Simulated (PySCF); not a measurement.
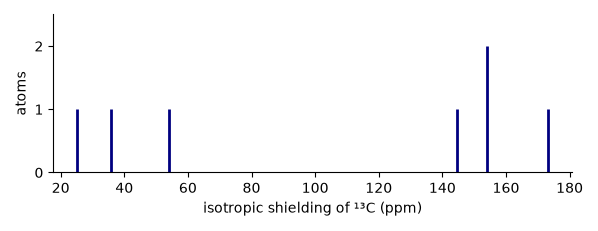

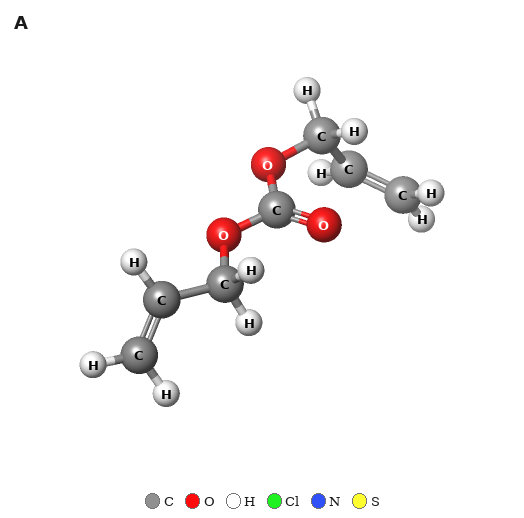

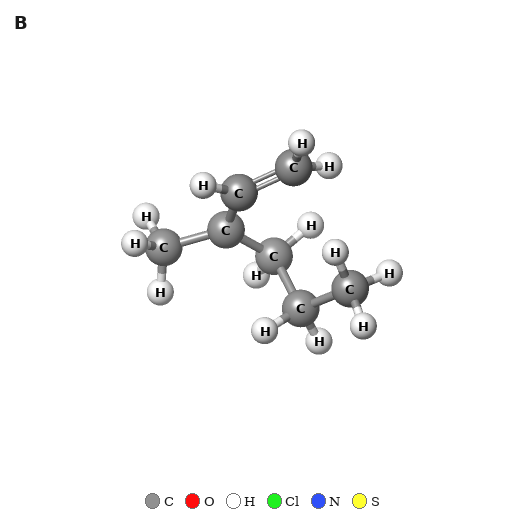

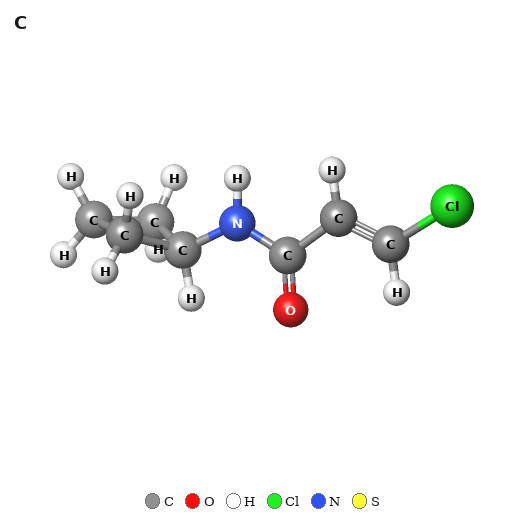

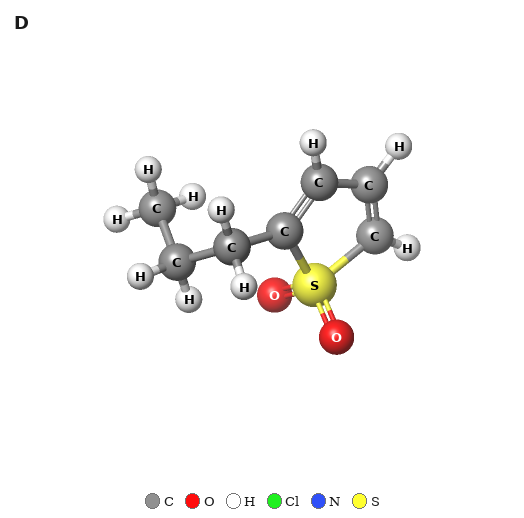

The sticks are computed shieldings of one of the molecules, for one fixed geometry (GFN2-xTB) with near-equal lines merged to their mean. Low shielding means a high chemical shift. Method: GIAO PBE0/pcSseg-1 NMR shielding, non-relativistic, gas phase (PySCF 2.14.0).

Question: Match the spectrum to a structure.

Answer: C, `O=C(/C=C/Cl)NC1CCC1`. Its 7 C atoms give lines at 25.1, 36.0, 54.1, 144.6, 154.0 (2 atoms), 173.3 ppm.

Cost: 4 timed runs behind this (PBE0/pcSseg-1 NMR shielding; inputs of 20 atoms) took 22 to 78 s of wall time each, on one thread (processor not recorded).
